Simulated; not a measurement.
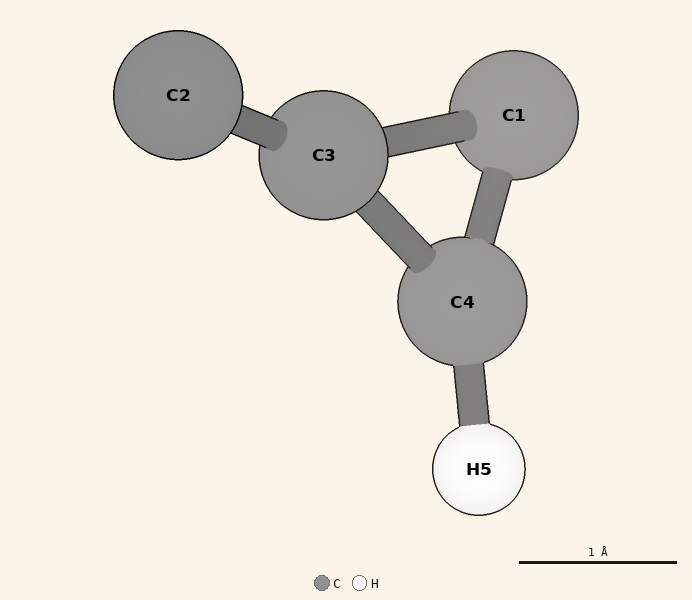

The view is orthographic, and the bar gives the scale. State: charge −1, singlet. The geometry was computed by an optimisation with PBE0-D4/def2-TZVPD. No frequency run is at hand to confirm it as a minimum.

Reconstruct the coordinates (Å) as seen: x to the right, y up, z towards the viewer, origin at the mean of the atomic positions.

```xyz
5
C4H
C    0.78   0.72  -0.74
C   -1.37   0.85   1.09
C   -0.43   0.46   0.33
C    0.46  -0.48  -0.35
H    0.56  -1.55  -0.34
```

Time and hardware: the PBE0-D4/def2-TZVPD run behind this (5 atoms in its input) took 19 s of wall time on 2 threads of Arm Neoverse V2. The host was shared, and the program was a development build.
